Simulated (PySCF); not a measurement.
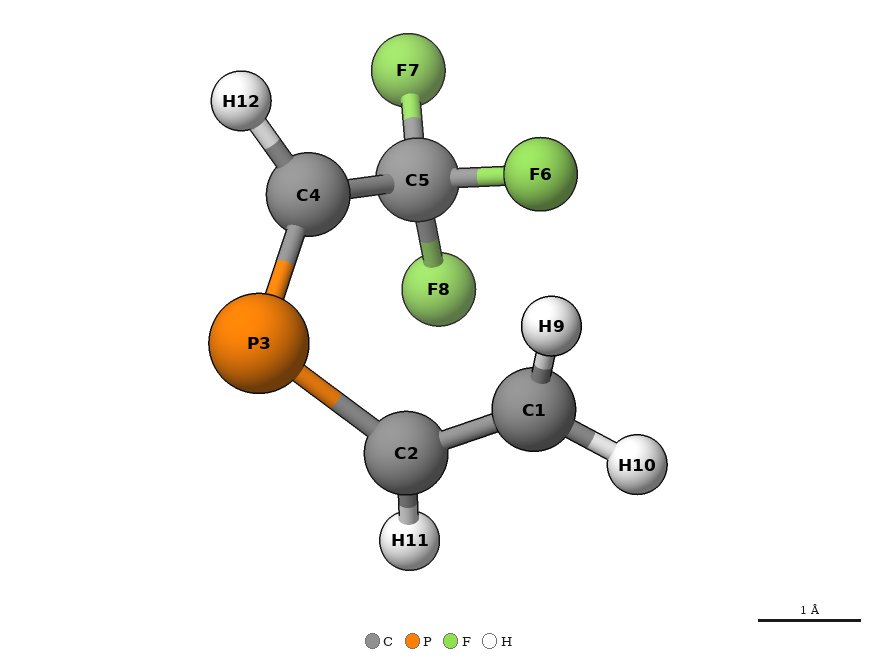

The atoms are numbered. Geometry: a distorted geometry made from a computed GFN2-xTB structure, not a minimum.

Give these bond angles: C1–C2–P3, C1–C2–H11, C2–C1–H9, C2–P3–C4, P3–C2–H11, P3–C4–C5, P3–C4–H12, C4–C5–F7, C4–C5–F8, F6–C5–F7, F6–C5–F8, F7–C5–F8.

```json
{"angle": "C1–C2–P3", "degrees": "119.0"}
{"angle": "C1–C2–H11", "degrees": "114.0"}
{"angle": "C2–C1–H9", "degrees": "125.1"}
{"angle": "C2–P3–C4", "degrees": "102.6"}
{"angle": "P3–C2–H11", "degrees": "125.0"}
{"angle": "P3–C4–C5", "degrees": "125.6"}
{"angle": "P3–C4–H12", "degrees": "113.9"}
{"angle": "C4–C5–F7", "degrees": "115.6"}
{"angle": "C4–C5–F8", "degrees": "116.9"}
{"angle": "F6–C5–F7", "degrees": "106.5"}
{"angle": "F6–C5–F8", "degrees": "99.4"}
{"angle": "F7–C5–F8", "degrees": "105.7"}
```

Time and hardware: the PBE0/pcSseg-1 NMR shielding run behind this (12 atoms in its input) took 53 s (wall time) on one thread (processor not recorded).
